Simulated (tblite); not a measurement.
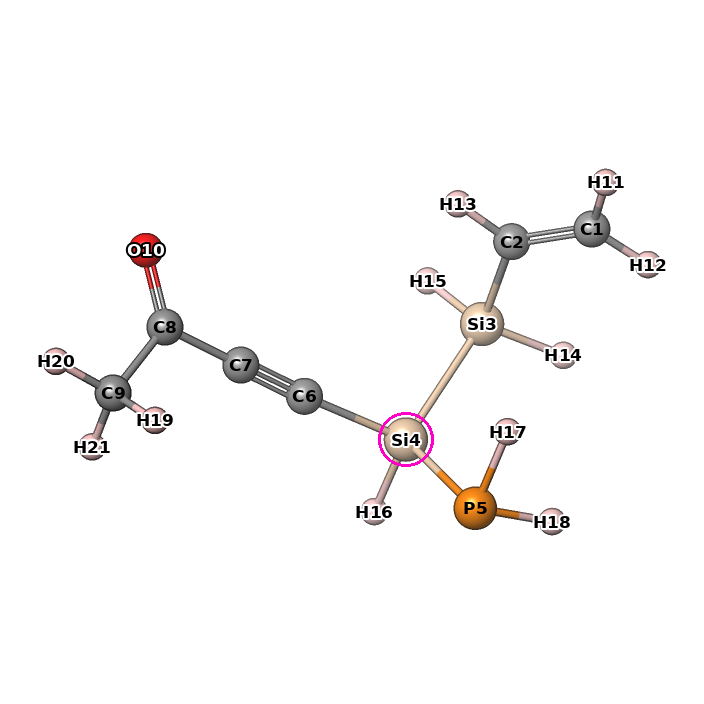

Depth is shown by fading: the farther an atom, the more it takes the colour of the background. Circles mark the stereogenic atoms. The geometry was computed by an optimisation with GFN2-xTB. A GFN2-xTB frequency run at this geometry shows a minimum.

**What are the Cahn–Ingold–Prelog descriptors?**

Si4: S (priorities P5 > Si3 > C6 > H16).

**Give a SMILES with the stereochemistry.**

C=C[SiH2][Si@@H](P)C#CC(C)=O

Time and hardware: the GFN2-xTB harmonic vibrations run behind this (21 atoms in its input) needed 2.5 s of wall time on one thread of Arm Neoverse N1, with a peak memory of 0.18 GiB. The host was shared with other jobs.
